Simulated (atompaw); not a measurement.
# Samarium: generating and testing a PAW (atompaw) potential

Do these settings give a usable potential? It is generated, then checked for scattering, ghosts and hardness.

The numbers are computed with atompaw 4.2.0.5 (PBE, scalar-relativistic, spin-unpolarised reference atom).

**1. The atom and the settings**

Typed settings, in words:

```
element                 : samarium (Sm, Z = 62)
type                    : PAW
frozen core             : [Kr] 4d10
valence charge          : 16
reference configuration : 4f6 5s2 5p6 5d0 6s2 6p0
partial waves           : 5s (bound): rc 2.25 bohr; 6s (bound): rc 2.10 bohr; 5p (bound): rc 2.00 bohr; 6p (bound, empty): rc 3.00 bohr; 5d (bound, empty): rc 3.00 bohr; 5d channel at 0.35 Ry: rc 3.00 bohr; 4f (bound): rc 1.35 bohr; 4f channel at 2.1 Ry: rc 1.35 bohr
local potential         : bessel scheme, radius 2.45 bohr
core correction         : smooth core density matched at 2.55 bohr
augmentation charge     : sinc compensation charge, radius 2.85 bohr; PAW radius 3.00 bohr; waves and projectors: custom polynom2 7 10 vanderbiltortho
```

An earlier all-electron run gives the scale for the radii.

All-electron outer shells of the reference configuration (PBE, scalar-relativistic, ld1.x):

```tsv
shell	level (eV)	outermost node (bohr)	outermost maximum (bohr)
4p	-247.47	0.30	0.56
4d	-128.80	0.28	0.59
5s	-43.27	0.69	1.27
5p	-23.23	0.73	1.43
6s	-3.58	1.70	3.66
4f	-2.47	–	0.61
5d	-1.68	0.84	2.17
6p	-1.21	2.06	4.94
```

**2. Generating the potential**

Sm.input reads:

```
Sm 62
GGA-PBE scalarrelativistic loggrid 2001 logderivrange -5 5 251
6 6 5 4 0 0
6 1 0
5 2 0
4 3 6
0 0 0
c
c
c
c
v
v
c
c
c
v
v
c
c
v
v
3
3.00 2.85 2.45 2.55
n
n
y
0.35
n
y
2.1
n
custom polynom2 7 10 vanderbiltortho sinc
bessel
2.25
2.10
2.00
3.00
3.00
3.00
1.35
1.35
PWSCFOUT
UPFDX 0.0125d0 UPFXMIN -7.d0 UPFZMESH 62.d0
END
```

The run is started by

```
$ atompaw < Sm.input > Sm.log
```

The output, the file Sm (summary file):

```text
 Completed calculations for Sm (AE)

 Exchange-correlation type: GGA, Perdew-Burke-Ernzerhof

 Radial integration grid is logarithmic 
 r0 =   1.0892634E-04 h =   6.7534333E-03   n =      2001 rmax =   8.0000000E+01

 Scalar relativistic calculation

 AEatom converged in  37 iterations
   nz     =  62.00
   delta  =       3.629268470706E-16

 All Electron Orbital energies:         
  n  l      occupancy      energy
  1  0      2.0000000E+00 -3.4309351E+03
  2  0      2.0000000E+00 -5.6064492E+02
  3  0      2.0000000E+00 -1.2283510E+02
  4  0      2.0000000E+00 -2.4407939E+01
  5  0      2.0000000E+00 -3.1803140E+00
  6  0      2.0000000E+00 -2.6333891E-01
  2  1      6.0000000E+00 -5.0008363E+02
  3  1      6.0000000E+00 -1.0390628E+02
  4  1      6.0000000E+00 -1.8188759E+01
  5  1      6.0000000E+00 -1.7075059E+00
  6  1      0.0000000E+00 -8.8812685E-02
  3  2      1.0000000E+01 -7.8293926E+01
  4  2      1.0000000E+01 -9.4666409E+00
  5  2      0.0000000E+00 -1.2367959E-01
  4  3      6.0000000E+00 -1.8165950E-01

 Total energy
   Total                    :   -20854.42520813738884

 ---
 Completed calculations for Sm (SC)

 Exchange-correlation type: GGA, Perdew-Burke-Ernzerhof

 Radial integration grid is logarithmic 
 r0 =   1.0892634E-04 h =   6.7534333E-03   n =      2001 rmax =   8.0000000E+01

 Scalar relativistic calculation

 SCatom converged in   4 iterations
   nz     =  62.00
   delta  =       1.997415204078E-16

 Valence Electron Orbital energies:         
  n  l      occupancy      energy
   5  0      2.0000000E+00 -3.1803140E+00
   6  0      2.0000000E+00 -2.6333891E-01
   5  1      6.0000000E+00 -1.7075059E+00
   6  1      0.0000000E+00 -8.8812685E-02
   5  2      0.0000000E+00 -1.2367960E-01
   4  3      6.0000000E+00 -1.8165950E-01

 Total energy
   Total                    :   -20854.42520813148440
   Valence                  :     -603.82809669701385

 PAW parameters: 
       lmax =            3
         rc =    3.0036347465589861     
        irc =         1515
   rc_shape =    2.8649398313426366     
    rc_vloc =    2.4527552713013980     
    rc_core =    2.5541879789160258     
   Vloc: truncated form - Vps(r)=A.sin(qr)/r for r<rc
   Projector type: improved polynomial pseudization + Vanderbilt ortho.
   Sinc^2 compensation charge shape zeroed at   2.8649E+00

 Number of basis functions     8
 No.   n  nodes  l      Energy         Cp coeff         Occ
  1    5    4    0   -0.3180314E+01 -0.2661686E+01  0.2000000E+01
  2    6    5    0   -0.2633389E+00 -0.1329764E+03  0.2000000E+01
  3    5    3    1   -0.1707506E+01 -0.7167872E+00  0.6000000E+01
  4    6    4    1   -0.8881268E-01  0.3363498E+02  0.0000000E+00
  5    5    2    2   -0.1236796E+00 -0.1436033E+03  0.0000000E+00
  6  999    3    2    0.3500000E+00 -0.6102796E+01  0.0000000E+00
  7    4    0    3   -0.1816595E+00 -0.3129909E+00  0.6000000E+01
  8  999    1    3    0.2100000E+01 -0.3167268E+01  0.0000000E+00

 Eigenvalues of overlap operator (in the basis of projectors):
    1        2.87109112E-01
    2        4.07643387E-01
    3        5.62817793E-01
    4        2.64525510E+00
    5        1.93229444E+01
    6        9.18776909E+02
    7        1.62533923E+03
    8        3.25011176E+03

 Orbital leakage outside PAW augmentation regions
   orb  is_core?  %out_of_sphere
   1 0    T           0.00
   2 0    T           0.00
   3 0    T           0.00
   4 0    T           0.00
   5 0    F           0.52
   6 0    F          81.71
   2 1    T           0.00
   3 1    T           0.00
   4 1    T           0.00
   5 1    F           2.88
   6 1    F          95.21
   3 2    T           0.00
   4 2    T           0.00
   5 2    F          49.09
   4 3    F           1.79

 Summary of PAW energies
   Total valence energy     :   -603.82809480505114
   Smooth energy            :     31.38969544823519
   One center               :   -635.21779025328635
   Smooth kinetic           :     35.97491097475517
   Vloc energy              :      5.84449193071702
   Smooth exch-corr         :    -12.53009515591150
   One-center xc            :   -457.96297470971882
```

Wall time 12 s (1 thread, shared host).

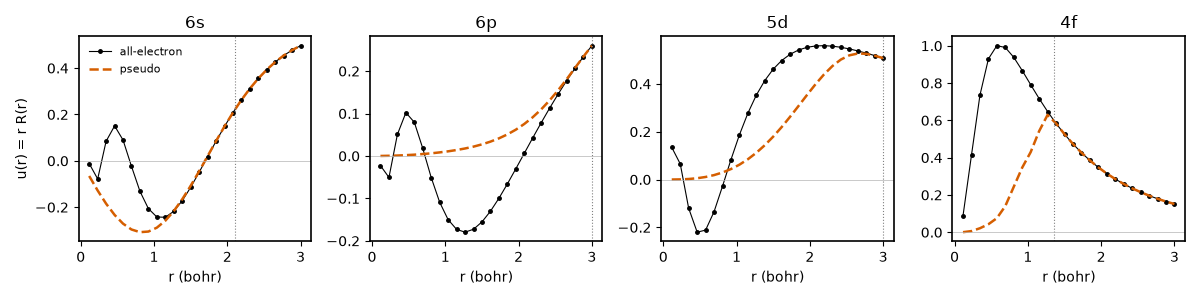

All-electron and pseudo partial waves (6s, 6p, 5d, 4f), with the matching radii dotted. The curves join 26 sampled radii, too few to resolve the innermost nodes.

**3. Logarithmic derivatives**

Taken from the files of the generation run. The phase is arctan(r·u′/u) with u = r·R, unwrapped, with energies in Ry. A pole is an energy at which the radial function vanishes at the test radius. The pseudo phase is shifted by a multiple of π to meet the all-electron one at the reference energy. Levels narrower than the energy grid can be missing from the poles. The last column is the largest difference on the grid between −1 and +1 Ry.

| channel | radius (bohr) | reference (Ry) | poles AE | poles PS | window around the reference with phases within 0.05 rad (Ry) | largest difference near zero (rad) |
| --- | --- | --- | --- | --- | --- | --- |
| s | 3.00 | -0.26 | -3.13, 2.48 | -3.13, 2.20 | below 2.8 | 0.014 |
| p | 3.00 | -0.09 | -1.54, 3.73 | -1.54, 2.75 | below 0.7 | 0.173 |
| d | 3.00 | -0.12 | 0.67 | 0.67 | below 2.4 | 0.000 |
| f | 3.00 | -0.18 | -0.14, 3.33 | -0.14, 3.37 | below 4.7 | 0.005 |

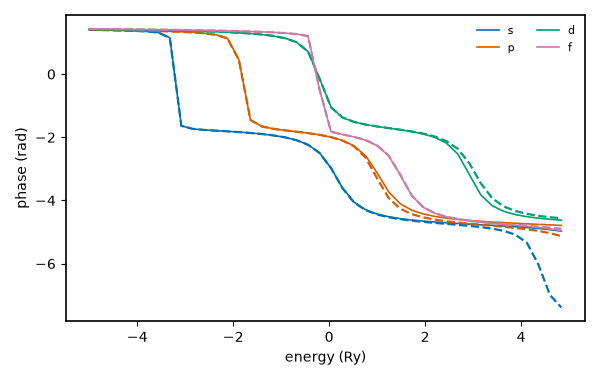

All-electron (solid) and pseudo (dashed) phases against energy.

**4. Cutoff and ghost test in a Bessel basis**

A separate test, outside the generator: the pseudo-atom's Hamiltonian at the reference potential is diagonalised in spherical Bessel functions j_l(qr) that vanish at 20 bohr, with q² up to the cutoff.

Even at 400 Ry an occupied level stays 8 mRy from its reference, so no cutoffs are read. The ghost test is not conclusive.

**5. Outcome**

| quantity | value |
| --- | --- |
| cutoffs | not determined |
| bound ghosts | not determined |
| largest phase difference near zero energy, channels read | 0.173 rad |
| lowest eigenvalue of the overlap (Bessel basis) | 0.406 (p) |
| share of valence orbitals outside the PAW sphere | 5s 1 %, 6s 82 %, 5p 3 %, 6p 95 %, 5d 49 %, 4f 2 % |
| UPF file | written |

**Reading.** Even at 400 Ry an occupied level stays 8 mRy from its reference, so no cutoffs are read. Ghosts could not be judged. Near zero energy the largest phase difference among the channels read is 0.17 rad, in the p channel. These are tests on the free atom; a crystal test is still owed.
